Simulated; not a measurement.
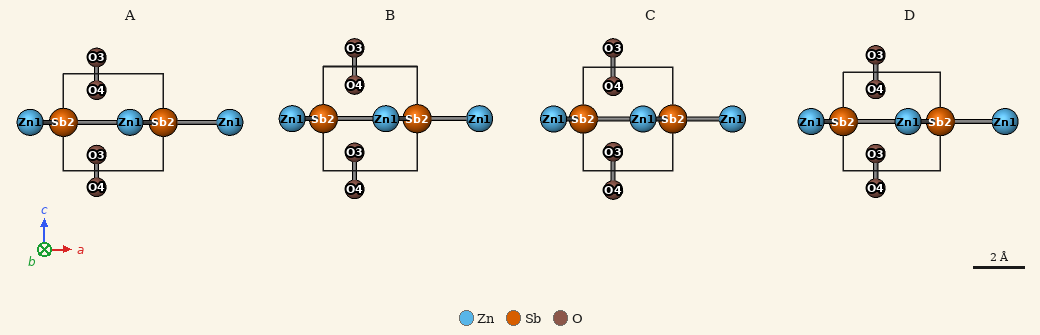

4 geometries from one relaxation of solid ZnSbO₂ (a generated structure, set up in P-6m2) (coarse preliminary run), in shuffled order. Style: ball-and-stick. Shown: the cell of the calculation, along the b axis.

These are results of an electronic-structure code, DFT PBE, scalar-relativistic, plane waves, PAW, not measurements. (plane-wave cutoff 420 eV; k-point mesh 6 × 6 × 4; occupations gaussian; smearing width 0.1 eV; no spin polarisation; cell and atoms relaxed; force threshold 0.04 eV/Å; at most 70 steps)

Question: Put them in the order of the run, from the start to the converged end.

Answer: C, B, D, A. They are steps 0, 1, 3, 9, at +348 meV per atom, +154 meV per atom, +50.7 meV per atom relative to the last. After 7 accepted moves (9 points after the start) the energy has fallen by 348 meV per atom. The largest force component goes from 2.7 to 0.021 eV/Å. The pressure goes from 16.42 to 0.17 GPa. At 2 points the geometry stayed and the basis and grid were re-selected for the new cell (energy shift of 26.6 meV per atom at most each time). The largest moves relative to the cell, 0.062 Å, are those of O3 and O4. O3 goes along −c. Zn and Sb stay in place. The drawn cell changes as follows: a = b 4.110 → 4.590 Å (+11.7 %), c 4.130 → 3.864 Å (−6.4 %); the volume changes by +16.7 %. Near-neighbour distances that change, for instance: Zn1–Sb2 2.373 → 2.650 Å, O3–O4 1.521 → 1.299 Å. The space group stays P-6m2 (No. 187).

Limits of the set-up: the k-point mesh is coarse for a cell with partly filled bands.

Timing: the PBE cell relaxation behind this (4 atoms in its input) took 37 s of wall time on one thread of Intel Xeon at 2.7 GHz, with a peak memory of 0.41 GiB. Command: `dft run input.yaml --threads 1 --pin off --max-ram 2560MiB --backend cpu --events-out ev --progress --plain --runs-dir out`. The host was shared, so the time is rough. The program was a development build.
